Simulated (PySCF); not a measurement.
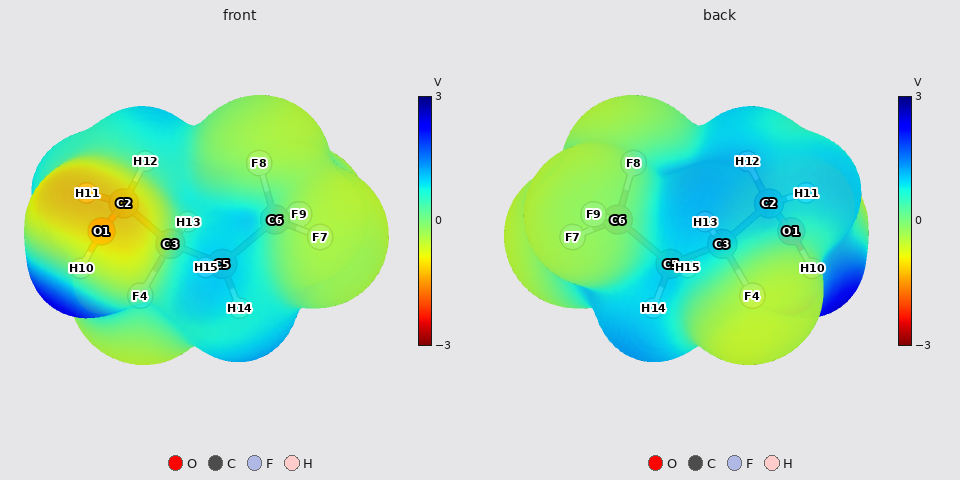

The picture shows: C4H6F4O (SMILES OC[C@H](F)CC(F)(F)F). The molecular electrostatic potential painted on the density surface at 0.002 e/bohr³, seen from the front and from behind; red is negative and blue positive.

Geometry: GFN2-xTB.

Method: PBE0/def2-SVPD, SCF density, gas phase in PySCF 2.14.0.

```xyz
15

O     2.0982    0.8335   -0.2069
C     1.3947    0.1263    0.7760
C     0.3404   -0.8033    0.1566
F     1.0120   -1.7639   -0.5796
C    -0.6069   -0.0600   -0.7896
C    -1.8258    0.4675   -0.0641
F    -2.6515    1.1197   -0.8915
F    -1.5206    1.3199    0.9253
F    -2.5449   -0.5164    0.4998
H     2.5729    0.2015   -0.7618
H     2.0713   -0.4757    1.3964
H     0.9023    0.8697    1.4047
H    -0.2103   -1.3475    0.9327
H    -0.9548   -0.7432   -1.5675
H    -0.0815    0.7799   -1.2523
```

Q: Where is the surface potential most negative and most positive?

A: The most negative region (about −1.2 V) lies over O1, the most positive (about +2.4 V) over H10. O1 is a likely acceptor of a hydrogen bond.

Q: What dipole moment does the calculation give?

A: Its dipole moment is 1.58 D.

Cost: the TDDFT PBE0/def2-SVPD run behind this (15 atoms in its input) needed 51 s of wall time on one thread of Arm Neoverse V2, with a peak memory of 0.96 GiB. The host was shared with other jobs, which can slow a run.
